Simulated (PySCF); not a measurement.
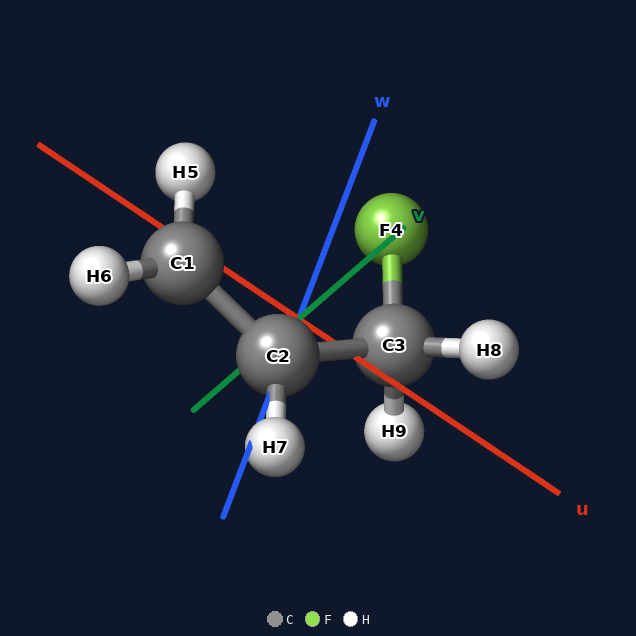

The lines u, v and w are the principal axes of the static dipole polarisability. Computed geometry: PBE0-D3(BJ)/def2-SVP optimisation. No frequency run is at hand to confirm it as a minimum. Level of theory: ωB97X-D/def2-SVPD (PySCF 2.14.0).

Along which axis is the molecule most polarisable, and along which least?

Answer. Most along u, least along v.

Give the three principal values.

Answer. u 50.4, v 31.1, w 37.3 bohr³; mean 39.6, anisotropy 17.0 bohr³.

The TDDFT wB97X-D/def2-SVPD run behind this (9 atoms in its input) took 15 s of wall time on one thread of Arm Neoverse V1, with a peak memory of 0.52 GiB. The host was shared with other jobs, which can slow a run.
